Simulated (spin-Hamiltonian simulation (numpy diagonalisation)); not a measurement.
# Muon spin polarisation beside ¹⁹F nuclei

Without an applied field, a muon's spin precesses in the fields of nearby nuclear moments. The curve is computed for a muon at rest with two ¹⁹F nuclei at 1.03 Å, 118° apart, and a third at 2.37 Å, averaged over a powder.

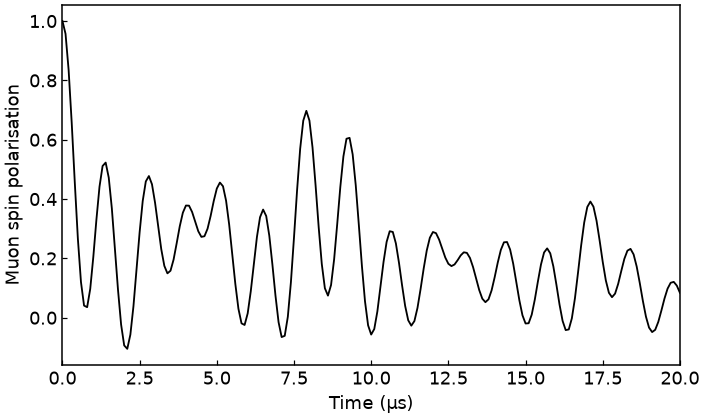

The polarisation first falls to 0.04 at 0.8 µs. The beat pattern contains several frequencies, the strongest near 0.77 MHz. They scale with the dipolar frequency (μ₀/4π) h γ_μ γ_n / r³, 0.333 MHz for the nearest ¹⁹F nuclei, and so with 1/r³: the signal measures the distance to them.
